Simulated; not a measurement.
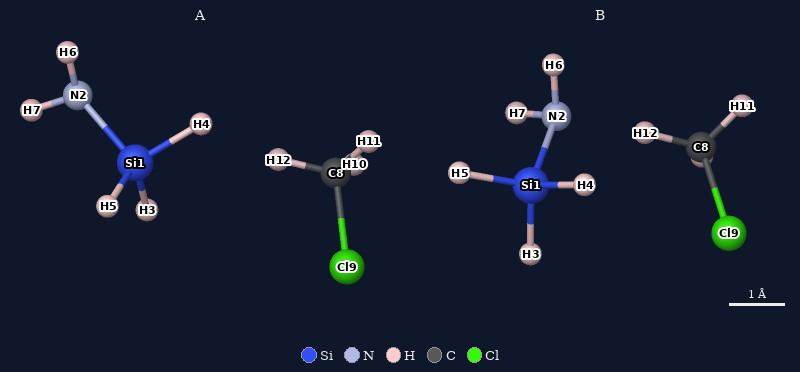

Two geometries of CH$_{8}$ClNSi, drawn at one scale. One is the start of a relaxation, the other its converged end. A ball-and-stick model, seen at a tilt.

Theory: UKS r2SCAN-D4/STO-3G. Set-up: collinear spin; force threshold 0.02 eV/Å; at most 40 steps.

> Which one is relaxed?

Structure B is the relaxed one. The run prepares the start of a later molecular dynamics calculation, from a guessed geometry. The largest move after the best rigid fit is that of H7, 1.69 Å. Largest moves by element: H 1.69 Å, N 1.54 Å, C 0.79 Å, Cl 0.79 Å, Si 0.49 Å. Near-neighbour distances that change, for instance: Si1–N2 1.724 → 1.794 Å, C8–Cl9 1.778 → 1.846 Å, C8–H12 1.086 → 1.133 Å, N2–H6 1.007 → 1.051 Å. Among the angles between lasting bonds that change: Si1–N2–H6 118.6° → 109.2°, H6–N2–H7 109.2° → 103.2°, N2–Si1–H5 115.6° → 112.5°. The energy falls by 0.548 eV in 37 accepted moves (38 points after the start). Largest force component: 1.3 eV/Å at the start, 0.018 eV/Å at the end. The line search rejected the trial step at point 26 of the run, counted from 0. The forces were under the threshold at step 6 (counted from 0), but the run went on from there.

Limits of the set-up: the start holds two separate molecules, 2.7 Å apart at their closest, whose relative position is a soft coordinate; STO-3G is a minimal basis, so the numbers are rough.

Time and hardware: the r2SCAN-D4/STO-3G relaxation behind this (12 atoms in its input) took 1.9 min of wall time on one thread of Intel Xeon 6975P-C (Granite Rapids), with a peak memory of 0.25 GiB. Launch command: `dft run input.yaml --threads 1 --pin off --max-ram 2048MiB --backend cpu --events-out ev --progress --plain --runs-dir out`. The host was shared, and the program was a development build.
